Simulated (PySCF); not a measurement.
# C5H10 (cyclopentane): the cost of one run

The runs use PySCF 2.14.0, with density-fitted response routines of our own; the level of theory stands in each step. All values are computed, except where a source is named. Atoms count from 0, in the outputs and in this text.

### 1 The molecule as given

15 atoms, charge 0, multiplicity 1; geometry from: MMFF94s. The atoms were then displaced at random by about 0.03 Å, so the start is not that level's minimum.

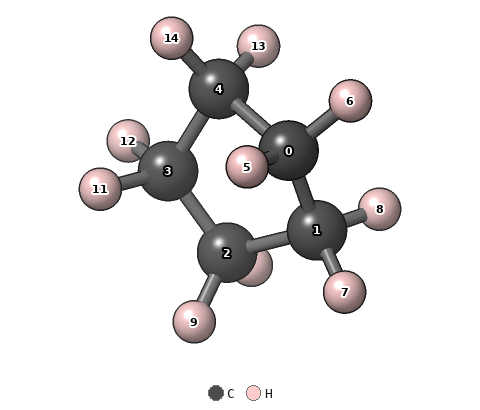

As it starts; carbon dark grey, hydrogen pink, atoms numbered; sticks join atoms by distance.

### 2 Relaxing the molecule at PBE0-D3(BJ)/def2-SVP

The job: settings as JSON, then the geometry in Å.

```
{"job": {"xc": "PBE0", "basis": "def2-SVP", "d3": "d3bj", "grid": 1, "shake": 0.03, "kind": "geom"}, "charge": 0, "multiplicity": 1}
C      0.506720     0.771770     0.850950
C      1.244040    -0.194880     0.065230
C      0.176010    -1.146750    -0.559170
C     -1.026640    -0.460990    -0.385920
C     -0.831680     0.951220    -0.018780
H      0.199240     0.488570     1.834760
H      0.999850     1.795870     0.942840
H      2.028380    -0.680740     0.697920
H      1.817820     0.326560    -0.673200
H      0.239290    -2.114300     0.011000
H      0.439060    -1.336570    -1.561310
H     -1.670920    -0.957780     0.447200
H     -1.811900    -0.500450    -1.316420
H     -0.686090     1.581810    -0.862990
H     -1.655950     1.400540     0.571910
```

Run with:

```
$ OMP_NUM_THREADS=1 python probes_run.py task.json out
```

The driver reads the jobs from task.json and runs them one after another.

Q: Estimate the wall time and peak memory of this first job on 1 thread of Arm Neoverse V1, shared host.

About 50 s, with a peak of 0.48 GiB.
